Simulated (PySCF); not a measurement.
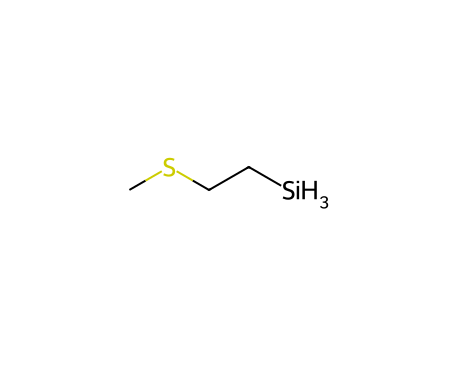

2D structure.

Give its SMILES.

CSCC[SiH3]

Give the formula, hydrogens included.

C3H10SSi.

An optimisation with PBE0-D3(BJ)/def2-SVP gave a structure of which point group?

C1. Other conformers may differ.

The parts below concern this one geometry. Atoms keep their numbers from picture to picture. The computed structure is the end point of a PBE0-D3(BJ)/def2-SVP optimisation. No frequency run is at hand to confirm it as a minimum.

**Shape**

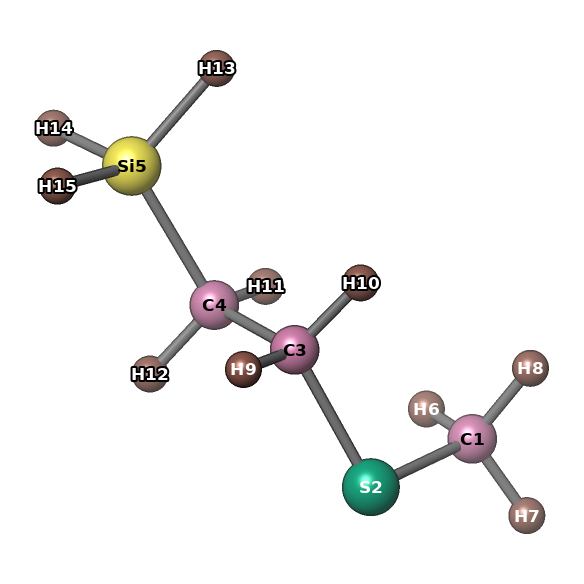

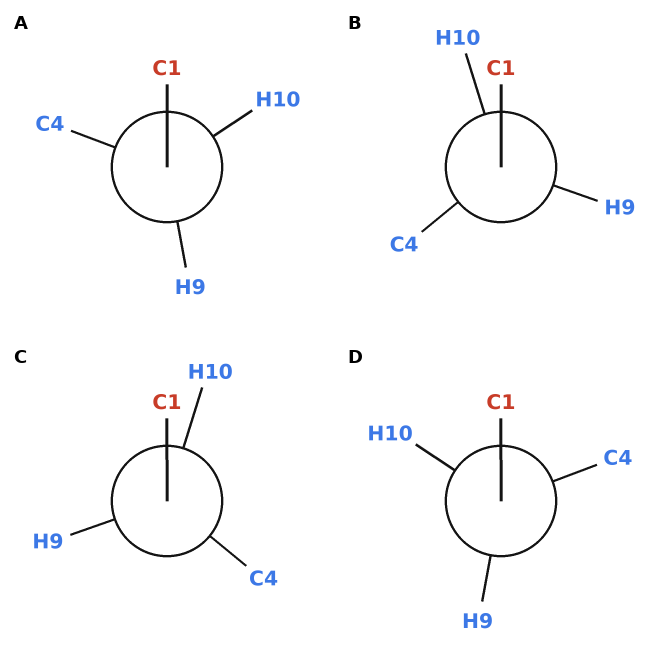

Distant atoms are faded towards the background colour. Bonds that would overlap in a projection are set slightly apart. No frequency run is at hand to confirm it as a minimum.

Which Newman projection shows the view along S2–C3, with S2 in front?

D. The torsion angle C1–S2–C3–C4 is 69°, synclinal (gauche).

**Excitation**

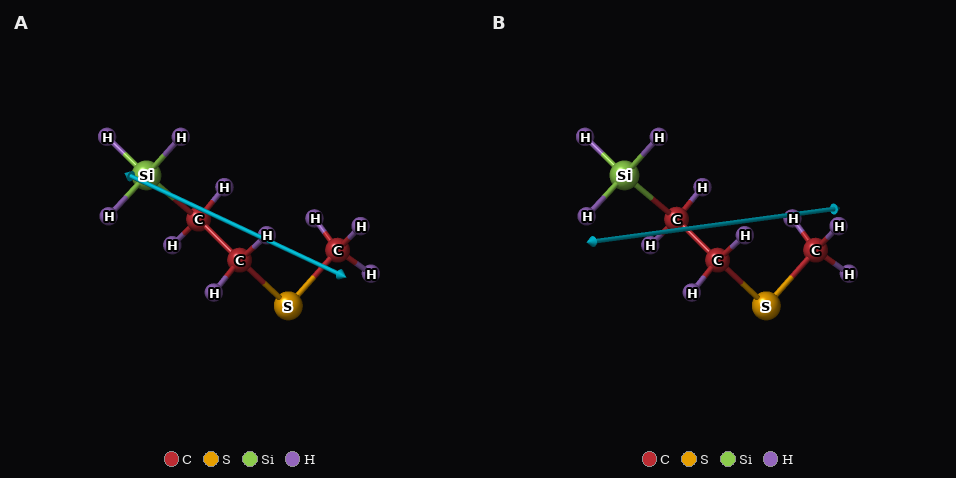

The double arrows show the directions of two transition dipoles from the ground state (lengths mean nothing). No frequency run is at hand to confirm it as a minimum. Properties computed with TDDFT HF/def2-SVPD, vertical, gas phase, core orbitals frozen in the response (PySCF 2.14.0).

One belongs to singlet state 2 and one to singlet state 8. Which is which?

A: state 2, 6.99 eV (177 nm), oscillator strength 0.053, mainly HOMO → LUMO+2 (weight 0.70).
B: state 8, 8.98 eV (138 nm), oscillator strength 0.11, of mixed character, with the largest part HOMO−1 → LUMO+1 (weight 0.24).

**Levels of theory compared**

No frequency run is at hand to confirm it as a minimum. Program: PySCF 2.14.0.

Tabulate HOMO energy (eV) at these levels: B97-D/pcSseg-1; BLYP/pcSseg-1; HF/pcSseg-1; KT3/pcSseg-1; LDA/pcSseg-1; OPBE/pcSseg-1; PBE0/6-311+G(2d,p); PBE0/6-31G*; PBE0/aug-cc-pVDZ; PBE0/cc-pVTZ; PBE0/def2-TZVP; PBE0/pcSseg-0.

| level | HOMO energy (eV) |
| --- | --- |
| B97-D/pcSseg-1 | −5.12 |
| BLYP/pcSseg-1 | −4.97 |
| HF/pcSseg-1 | −9.20 |
| KT3/pcSseg-1 | −5.24 |
| LDA/pcSseg-1 | −5.23 |
| OPBE/pcSseg-1 | −5.14 |
| PBE0/6-311+G(2d,p) | −6.35 |
| PBE0/6-31G* | −6.23 |
| PBE0/aug-cc-pVDZ | −6.36 |
| PBE0/cc-pVTZ | −6.34 |
| PBE0/def2-TZVP | −6.33 |
| PBE0/pcSseg-0 | −6.45 |

**Charges**

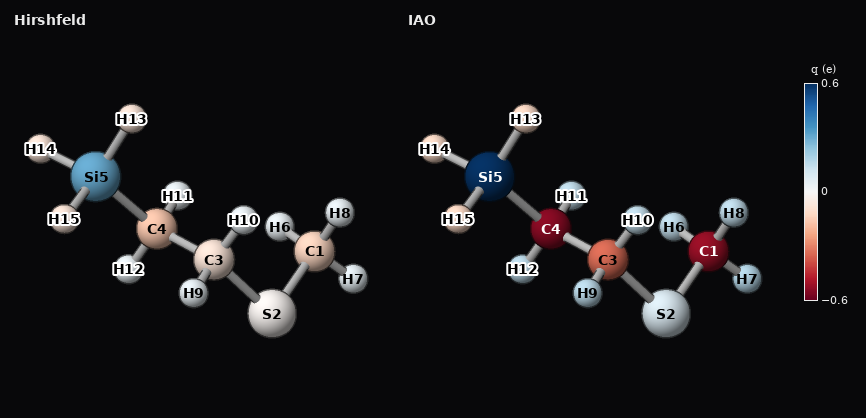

Atomic charges of one calculation by 2 schemes, on one colour scale. No frequency run is at hand to confirm it as a minimum. Method: PBE0/cc-pVTZ (PySCF 2.14.0).

Which scheme gives the most polar picture (largest mean size of the charges)?

The IAO charges are the largest in size here.

On which atom do the schemes disagree most?

On C1 (from −0.52 to −0.13 e); C4 (from −0.54 to −0.16 e).

List the charges (e), one line for each set of equivalent atoms.

| atom | Hirshfeld | IAO |
| --- | --- | --- |
| C1 | −0.13 | −0.52 |
| S2 | −0.02 | 0.09 |
| C3 | −0.08 | −0.34 |
| C4 | −0.16 | −0.54 |
| Si5 | 0.30 | 0.59 |
| H6 | 0.04 | 0.15 |
| H7 | 0.05 | 0.17 |
| H8 | 0.04 | 0.15 |
| H9 | 0.05 | 0.16 |
| H10 | 0.04 | 0.14 |
| H11 | 0.04 | 0.15 |
| H12 | 0.04 | 0.16 |
| H13 | −0.08 | −0.12 |
| H14 | −0.08 | −0.11 |
| H15 | −0.08 | −0.12 |

Run times: 14 timed runs behind this (inputs of 15 atoms) took 7.3 to 64 s of wall time each (median 30 s), on one thread of Intel Xeon Platinum 8488C. Among them: PBE0/pcSseg-0 NMR shielding, 7.3 s; TDDFT HF/def2-SVPD, 15 s; KT3/pcSseg-1 NMR shielding, 28 s; B97-D/pcSseg-1 NMR shielding, 32 s; PBE0/aug-cc-pVDZ NMR shielding, 35 s; PBE0/cc-pVTZ NMR shielding, 64 s. This isn't a like-for-like benchmark. The hosts were shared with other jobs, which can slow a run.
